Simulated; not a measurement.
# Rh(111) film, 1 layer, flat: channels in plane against thickness, part 2 of 2

Aim: the ballistic channels of flat films against thickness, first Rh(111) film, 1 layer, flat.

unnamed code; plane-wave DFT, PBE, PAW files; ballistic transport by layer matching (Landauer), zero bias.

So far, lead conductance per cell (G₀): step 2 (with 1 layer) 2.82.

## 6. With 4 layers, thickness 8.783 A

System of this step: Rh(111) film, 4 layers, flat. The cell holds 8 atoms: 8 Rh. Its edges and angles: a = 17.587 Å, b = 2.689 Å, c = 4.658 Å, α = 90.0°, β = 90.0°, γ = 90.0°. It derives from Rh. Vacuum lies along a. The structure's axis is c.

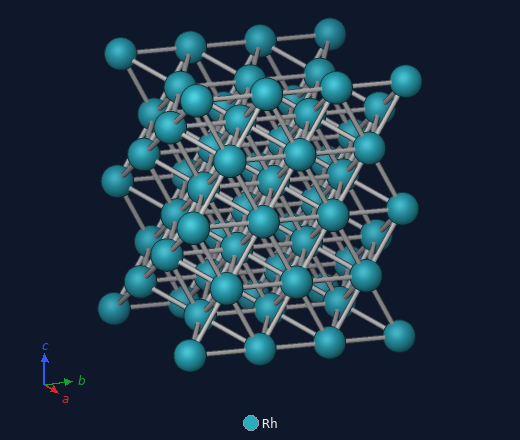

The cell of this step (rhodium blue). 1×3×2 cells are drawn. Some periodic images of atoms are drawn too.

Input file input.yaml:

```yaml
crystal:
  lattice:
    - [17.5871624263, 0.0, 0.0]
    - [0.0, 2.6891977995, 0.0]
    - [0.0, 0.0, 4.6578272204]
  atoms:
    - { symbol: Rh, position: [0.2558684506, 0.0, 0.0] }
    - { symbol: Rh, position: [0.2558684506, 0.5, 0.5] }
    - { symbol: Rh, position: [0.3807163797, 0.0, 0.3333333333] }
    - { symbol: Rh, position: [0.3807163797, 0.5, 0.8333333333] }
    - { symbol: Rh, position: [0.5055643089, 0.0, 0.6666666667] }
    - { symbol: Rh, position: [0.5055643089, 0.5, 0.1666666667] }
    - { symbol: Rh, position: [0.6304122381, 0.0, 0.0] }
    - { symbol: Rh, position: [0.6304122381, 0.5, 0.5] }
kpoints:
  mp_grid: { grid: [1, 15, 9] }
hamiltonian:
  xc: pbe
scf:
  occupations: { method: fermi_dirac, width: 0.1 }
output:
  transmission:
    leads: [[0, 0]]
    kmesh: [1, 46]
    e_range: [-0.27, 0.27]
    de: 0.036
```

The run is started by

```console
$ dft run input.yaml --threads 4 --pin off --max-ram 8192MiB --backend cpu --events-out ev --progress --plain --runs-dir out
```

Numbers of over 12 decimals in the logs are rounded to 6 here.

What it wrote:

```text
Engine: dft, aarch64-unknown-linux-gnu
Pseudopotentials: kind: paw
Pseudopotential: Rh, paw, valence charge 17, recommended cutoff 420 eV (normal), Rh.paw
Functional definition: PBE
  parameter kappa = 0.804
  parameter beta = 0.066725
  exchange = pbe_x(kappa = kappa, mu = beta*pi^2/3)
  correlation = pbe_c(beta = beta)
Crystal: 8 atoms, lattice volume = 220.294 Å³
Basis set: ecut = 420 eV, 4321 PW (Γ)
Bands: 82, of which v1, the nominal top of the filled ones, is band 68 counted from 1 (67 counted from 0)
Symmetry: 8 space group operations
Space group: P-3m1 (ITA 164), of the structure as read, at distance tolerance 6.0e-5 Å
k-points: 40 of 135
Non-local potential: Rh, projectors of the file, l = 0: 3, l = 1: 2, l = 2: 2, l = 3: 1
PAW form: soft (Blöchl's): semilocal exchange-correlation on the pseudo side does not see the compensation charge
PAW one-centre angular grid: Rh, 590 points (default); XC on 64 Gauss nodes
Initial density: superposition of atomic densities (neutral atoms: chi_scale 0, normalization atom), corrected by the library's trained network
Initial wavefunctions: pseudopotential atomic-orbital guess
Functional: x = pbe(κ = 0.804, μ = 0.219515), c = pbe(β = 0.066725)
SCF iter   1: F=—  HF=-51220.096745 eV  |F-HF|=—  |Δ(HF+E_count)|=         —  Δρ=3.84e-3  dr2=3.62e-2  ethr=1.77e-3  ⟨swp⟩=8.0  Hψ=14752  notcnv=0  defer=31
preconditioner: auto → LDOS  [metal: Δε(μ)=0.001 eV  Ē_g=5.503 eV  σ=0.100 eV  W_gap=0.00  n_scr=46 (ndim 8)  ℏωp=21.2 eV  f_vac=0.438  D(μ)=13.18/eV (n_scr^D=144)  β→1.0]
SCF iter   2: F=—  HF=-51220.098441 eV  |F-HF|=—  |Δ(HF+E_count)|=   1.70e-3  Δρ=1.78e-3  dr2=5.50e-3  ethr=2.66e-5  ⟨swp⟩=2.3  Hψ=5804  notcnv=0  defer=47
SCF iter   3: F=—  HF=-51220.097818 eV  |F-HF|=—  |Δ(HF+E_count)|=   6.23e-4  Δρ=9.27e-4  dr2=3.17e-3  ethr=4.04e-6  ⟨swp⟩=2.9  Hψ=7189  notcnv=0  defer=47
SCF iter   4: F=—  HF=-51220.097258 eV  |F-HF|=—  |Δ(HF+E_count)|=   5.60e-4  Δρ=4.60e-4  dr2=5.96e-4  ethr=2.33e-6  ⟨swp⟩=2.0  Hψ=4640  notcnv=0  defer=47
SCF iter   5: F=—  HF=-51220.097200 eV  |F-HF|=—  |Δ(HF+E_count)|=   5.82e-5  Δρ=9.84e-5  dr2=3.38e-5  ethr=4.38e-7  ⟨swp⟩=2.7  Hψ=5356  notcnv=0  defer=47
SCF iter   6: F=—  HF=-51220.097567 eV  |F-HF|=—  |Δ(HF+E_count)|=   3.67e-4  Δρ=2.36e-5  dr2=2.02e-6  ethr=2.48e-8  ⟨swp⟩=2.2  Hψ=5038  notcnv=0  defer=47
SCF iter   7: F=—  HF=-51220.097567 eV  |F-HF|=—  |Δ(HF+E_count)|=   3.47e-7  Δρ=6.62e-6  dr2=2.12e-7  ethr=1.48e-9  ⟨swp⟩=2.3  Hψ=5701  notcnv=0  defer=47
SCF iter   8: F=-51220.097567 eV  HF=-51220.097567 eV  |F-HF|=8.50e-9  |Δ(HF+E_count)|=   1.35e-8  Δρ=2.10e-6  dr2=2.08e-8  ethr=7.35e-11  ⟨swp⟩=9.4  Hψ=8744  notcnv=0
SCF 1 converged in 8 iterations: F = -51220.097567 eV  dr2 = 2.08e-8
[...]
transmission: 36 of 288 steps passed
transmission: 60 of 288 steps passed
transmission: 96 of 288 steps passed
WARN: the run was ended behind the SCF: a stop after 108 completed steps of the transmission. The result of record stands; what else was asked for is given out only as far as it was finished by then, or is formed of that. The run will not end as completed
SCF converged after 8 iterations
Free energy (F): -51220.097567 eV
Harris-Foulkes:  -51220.097567 eV  (|F-HF|=8.50e-9)
Internal energy: -51219.659138 eV  (E = F + TS)
E sigma→0 (E₀):  -51219.878353 eV
Entropy (-TS):   -0.438429 eV (-54.804 meV/atom)
Fermi energy:    8.602991 eV
--- Per-component energies (eV) ---
  E_band       = -2520.842379
  E_kinetic    = 4579.351972
  E_local      = -114971.726947  (includes V_loc(G=0)·N_el)
  E_nonlocal   = 2842.703682
  E_hartree    = 54710.629038
  E_xc         = -1769.473443
  E_vxc        = -2220.548696  (∫ρ·V_xc dr)
  E_paw        = -28697.220663  (= ΣΔE_a)
  E_vpaw       = -2171.835248  (= ΣTr[D̂ρ^β])
  E_aug_tail   = 0.006814  (compensation charges beyond the density's cutoff)
  E_ewald      = 32086.070409
  E_smearing   = -0.438429  (= −TS)
  E_closure    = -0.000000  (closes the sum)
  Σ components = -51220.097567   (vs F -51220.097567, Δ=0.00e0)
--- Band table (eV; the first three rows and the last of 40) ---
  k-point 0: bands = [... 64 lower, 8.3800, 8.6148, 8.6161, 8.7279, 8.9265, 8.9617, 9.0658, 9.0670, ... 10 higher]
  k-point 1: bands = [... 64 lower, 8.1690, 8.2731, 8.5453, 8.6135, 8.8058, 8.9251, 9.0714, 9.0741, ... 10 higher]
  k-point 2: bands = [... 64 lower, 7.9346, 8.1049, 8.5141, 8.5678, 8.6095, 8.7405, 8.7785, 8.8826, ... 10 higher]
  k-point 39: bands = [... 64 lower, 9.0629, 9.1222, 9.2797, 9.3102, 9.5413, 9.5762, 9.6086, 9.6483, ... 10 higher]
Error: SIGTERM received: cancelled by the caller after 108 completed steps of the transmission, in an analysis behind the self-consistent cycle: that cycle's result was reported, and what else the deck asks for behind it is given out only as far as it was finished by then, or is formed of that: a resume of the run directory makes the rest
```

It took 19 min on 4 threads of Arm Neoverse V2, shared host; peak memory 2.2 GiB.

The run was cut off at the time limit after its SCF cycle had converged; no result of it is taken.

The program's message: “Error: SIGTERM received: cancelled by the caller after 108 completed steps of the transmission, in an analysis behind the self-consistent cycle: that cycle's result was reported, and what else the dec …”

## 7. Outcome

```yaml
conductance_per_cell_1_layer: 2.82 G₀
conductance_per_cell_2_layers: 3.03 G₀
conductance_per_cell_3_layers: 4.78 G₀
```

**Reading.** The conductance per cell width goes from 2.82 G0 at 1 to 4.78 G0 at 3 layers. Over the film's own cross-section (layers × spacing × width) the conductance runs from 3.7 to 2.1×10¹⁵ S/m²; that nominal section leaves out the charge that spills into the vacuum, which flatters the thinnest films. The gains from one thickness to the next are 0.21 and 1.7 G0 per added layer; they differ by more than the error estimates allow, as expected where subbands cross the Fermi level in steps. The film repeats perfectly along the current, so nothing scatters; its faces are clean and not relaxed. Very thin films of this metal can turn magnetic, which an unpolarised run can't show.

[Logs are printed without paths, hosts, clocks, repeated set-up lines and the standing remarks that a program may print on its own settings, such as how far it seeks lower states.]

[Hosts, paths, dates, database ids (printed as entryN), source tags and the programs' standing remarks are cut or masked in the printed files.]
